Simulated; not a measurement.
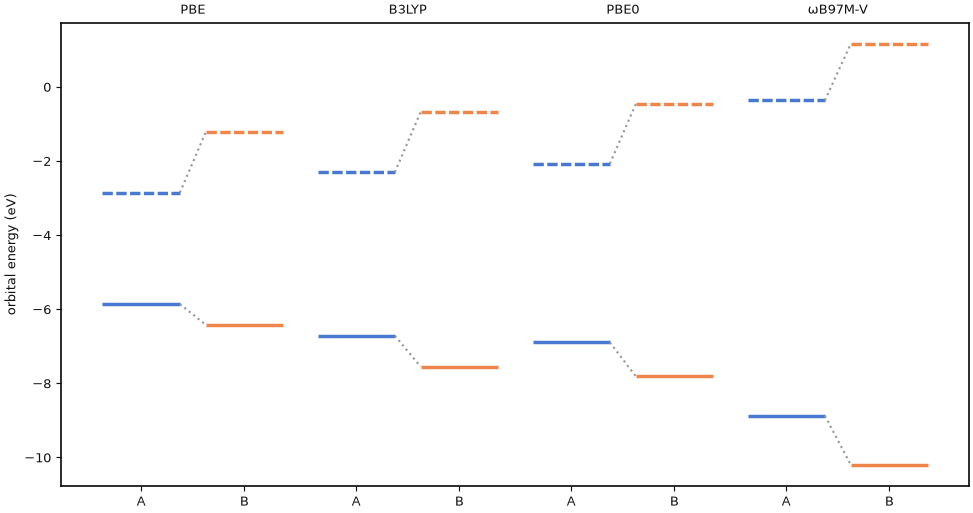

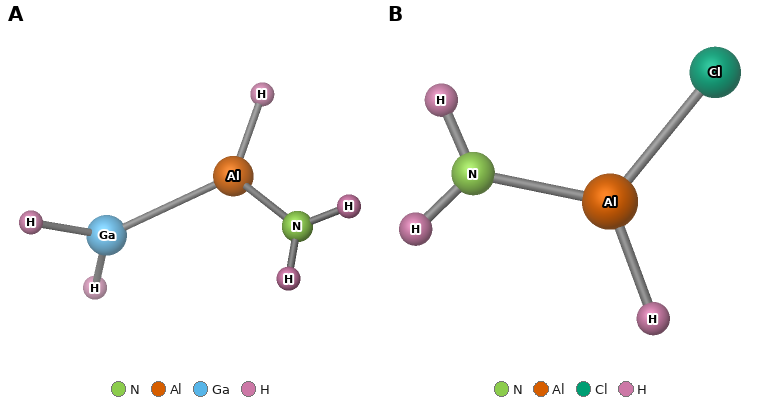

One change: A, GaAlNH₅ (SMILES [NH2][AlH][GaH2]), becomes B, AlNH₃Cl (SMILES [NH2][AlH][Cl]). GaH₂ on Al is replaced by Cl. HOMO (solid) and LUMO (dashed) computed in def2-TZVPP at PBE0-D4/def2-TZVP geometries, both minima by their frequencies, gas phase. Empty levels above zero depend strongly on the basis.

### What does the change do to HOMO and LUMO?

PBE: the HOMO falls by 0.56 eV, the LUMO rises by 1.63 eV, and the separation goes from 3.01 to 5.19 eV. B3LYP: the HOMO falls by 0.84 eV, the LUMO rises by 1.63 eV, and the separation goes from 4.41 to 6.88 eV. PBE0: the HOMO falls by 0.91 eV, the LUMO rises by 1.61 eV, and the separation goes from 4.82 to 7.34 eV. ωB97M-V: the HOMO falls by 1.32 eV, the LUMO rises by 1.52 eV, and the separation goes from 8.51 to 11.35 eV.

### Do the functionals agree on the effect?

They agree on the direction for both levels; the HOMO shift lies between −1.32 and −0.56 eV and the LUMO shift between 1.52 and 1.63 eV, while the separations themselves differ by up to 6.2 eV between functionals.
